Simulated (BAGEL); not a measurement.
**AlF3 (SMILES [F][Al]([F])[F]) at B3LYP/6-311+G(d,p) (density fitting with qzvpp-jkfit)**

What is the energy change on altering one bond length of AlF3 at B3LYP/6-311+G** (density fitting with qzvpp-jkfit)? 

The calculation is run with BAGEL 1.2.2.

1 further run of the same task is left out (set aside as unsound or not needed).

### 1 Starting point

The species is AlF3 (4 atoms), meant as a singlet with charge 0. As SMILES, `[F][Al]([F])[F]`. The shape comes from GFN2-xTB, which is rough for such elements, and wasn't checked as a minimum.

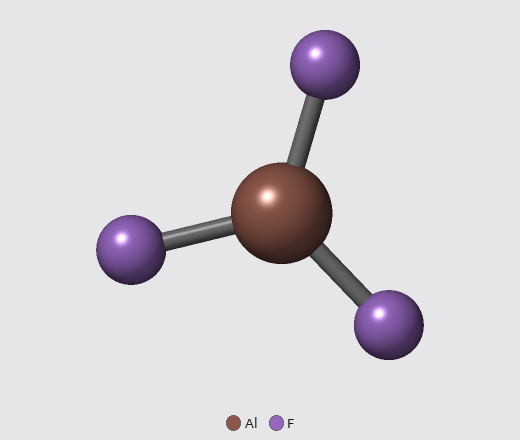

The structure, seen from a chosen angle (aluminium brown, fluorine purple).

### 2 A single-point energy at B3LYP/6-311+G(d,p) (density fitting with qzvpp-jkfit)

dft.json

```json
{ "bagel" : [

{
  "title" : "molecule",
  "basis" : "6-311+gss.json",
  "df_basis" : "qzvpp-jkfit",
  "angstrom" : true,
  "geometry" : [
    { "atom" : "Al", "xyz" : [      -0.000200,      -0.000290,      -0.001260 ] },
    { "atom" : "F", "xyz" : [       1.630840,      -0.027090,       0.013490 ] },
    { "atom" : "F", "xyz" : [      -0.791540,       1.425990,      -0.016640 ] },
    { "atom" : "F", "xyz" : [      -0.839100,      -1.398610,       0.004400 ] }
  ]
},

{ "title" : "ks", "xc_func" : "b3lyp" },

{ "title" : "print", "file" : "orbitals.molden", "orbitals" : true }

]}
```

The basis set 6-311+G** is read from a file made from the Basis Set Exchange's data (not shown).

Command:

```sh
$ BAGEL_NUM_THREADS=1 BAGEL dft.json > dft.out
```

Output:

```text
* using 1 threads per process

  ===============================================================
  ===============================================================

  *** Geometry ***

  { "atom" : "Al", "xyz" : [     -0.000378,     -0.000548,     -0.002381 ] },
  { "atom" : "F", "xyz" : [      3.081841,     -0.051193,      0.025492 ] },
  { "atom" : "F", "xyz" : [     -1.495794,      2.694731,     -0.031445 ] },
  { "atom" : "F", "xyz" : [     -1.585669,     -2.642990,      0.008315 ] },

  Number of auxiliary basis functions:      359

  Since a DF basis is specified, we compute 2- and 3-index integrals:
    o Being stored without compression. Storage requirement is 0.026 GB

  Number of basis functions:       96
  Number of electrons      :       40

    * METHOD: MOLECULE                             0.11

  *** Kohn-Sham DFT ***

    * Removing 5812 points whose weight is below 1.00e-10
    * Grid points: 53812

  === Nuclear Repulsion ===
   159.3952553357

       - DIIS with orbital gradients will be used.

  === KS iteration (b3lyp / 6-311+gss.json) ===
      0       -452.08233145          0.32085460           0.19
      1       -436.80083566          0.23788824           0.18
      2       -479.81918927          0.26368894           0.18
      3       -531.90148039          0.15212083           0.18
      4       -536.35911163          0.12753470           0.18
      5       -541.84261285          0.03732902           0.18
      6       -541.74696967          0.04497514           0.18
      7       -542.25951833          0.01329458           0.18
      8       -542.29363747          0.00559900           0.18
      9       -542.30078046          0.00116236           0.18
     10       -542.30097961          0.00070001           0.18
     11       -542.30107816          0.00022116           0.18
     12       -542.30109008          0.00003240           0.18
     13       -542.30109033          0.00000261           0.18
     14       -542.30109033          0.00000038           0.18
     15       -542.30109033          0.00000032           0.18
     16       -542.30109033          0.00000011           0.18
     17       -542.30109033          0.00000003           0.18
     18       -542.30109033          0.00000001           0.18
     19       -542.30109033          0.00000001           0.18
    * SCF iteration converged.

    * Permanent dipole moment:
           (    0.001063,     0.001494,     0.005347) a.u.

    * METHOD: KS                                   3.78

    * METHOD: PRINT                                0.01

  ===============================================================
```

Run time: 4.2 s. Hardware: 1 thread of Arm Neoverse V2, shared host; peak memory 0.26 GiB.

### 3 The distorted shape at the same level

job.json

```json
{ "bagel" : [

{
  "title" : "molecule",
  "basis" : "6-311+gss.json",
  "df_basis" : "qzvpp-jkfit",
  "angstrom" : true,
  "geometry" : [
    { "atom" : "Al", "xyz" : [       0.125650,       0.209483,      -0.002109 ] },
    { "atom" : "F", "xyz" : [       1.756690,       0.182683,       0.012641 ] },
    { "atom" : "F", "xyz" : [      -0.665690,       1.635763,      -0.017489 ] },
    { "atom" : "F", "xyz" : [      -0.839100,      -1.398610,       0.004400 ] }
  ]
},

{ "title" : "ks", "xc_func" : "b3lyp" },

{ "title" : "print", "file" : "orbitals.molden", "orbitals" : true }

]}
```

The basis set 6-311+G** is read from a file made from the Basis Set Exchange's data (not shown).

Command:

```sh
$ BAGEL_NUM_THREADS=1 BAGEL job.json > job.out
```

Output:

```text
* using 1 threads per process

  ===============================================================
  ===============================================================

  *** Geometry ***

  { "atom" : "Al", "xyz" : [      0.237444,      0.395865,     -0.003985 ] },
  { "atom" : "F", "xyz" : [      3.319663,      0.345221,      0.023888 ] },
  { "atom" : "F", "xyz" : [     -1.257972,      3.091144,     -0.033049 ] },
  { "atom" : "F", "xyz" : [     -1.585669,     -2.642990,      0.008315 ] },

  Number of auxiliary basis functions:      359

  Since a DF basis is specified, we compute 2- and 3-index integrals:
    o Being stored without compression. Storage requirement is 0.026 GB

  Number of basis functions:       96
  Number of electrons      :       40

    * METHOD: MOLECULE                             0.11

  *** Kohn-Sham DFT ***

    * Removing 5583 points whose weight is below 1.00e-10
    * Grid points: 54041

  === Nuclear Repulsion ===
   152.3026875558

       - DIIS with orbital gradients will be used.

  === KS iteration (b3lyp / 6-311+gss.json) ===
      0       -449.12762337          0.31439267           0.19
      1       -421.34372830          0.21096322           0.18
      2       -470.01649399          0.27086447           0.18
      3       -522.00199969          0.13561505           0.18
      4       -539.02210779          0.09502155           0.18
      5       -541.76827844          0.04007224           0.18
      6       -540.63792367          0.08667837           0.18
      7       -541.54281736          0.06040258           0.18
      8       -542.25701436          0.01019188           0.18
      9       -542.27132717          0.00721119           0.18
     10       -542.28298838          0.00101834           0.18
     11       -542.28322234          0.00005173           0.18
     12       -542.28322311          0.00001259           0.18
     13       -542.28322314          0.00000825           0.18
     14       -542.28322315          0.00000085           0.18
     15       -542.28322315          0.00000033           0.18
     16       -542.28322315          0.00000020           0.18
     17       -542.28322315          0.00000001           0.18
     18       -542.28322315          0.00000000           0.18
    * SCF iteration converged.

    * Permanent dipole moment:
           (   -0.194673,    -0.324776,     0.006521) a.u.

    * METHOD: KS                                   3.61

    * METHOD: PRINT                                0.01

  ===============================================================
```

Wall time 3.9 s (1 thread of Arm Neoverse V2, shared host); peak memory 0.26 GiB.

### 4 Results

Level: B3LYP/6-311+G** (density fitting with qzvpp-jkfit).

```
                                                          quantity          value
                                         first shape: total energy  -542.30109 Eh
                                        first shape: dipole moment         0.01 D
                                          first shape: HOMO energy      -11.58 eV
                                          first shape: LUMO energy       -2.17 eV
                                        first shape: HOMO–LUMO gap        9.40 eV
                                     distorted shape: total energy  -542.28322 Eh
                                    distorted shape: dipole moment         0.96 D
                                      distorted shape: HOMO energy      -10.95 eV
                                      distorted shape: LUMO energy       -2.75 eV
                                    distorted shape: HOMO–LUMO gap        8.20 eV
energy change with the Al1–F4 bond stretched from 1.631 to 1.875 Å       0.486 eV
```

What this shows: With the Al1–F4 bond stretched from 1.631 to 1.875 Å the energy rises by 0.49 eV (11.2 kcal/mol). The first shape isn't relaxed at this level, so the change isn't measured from a minimum.
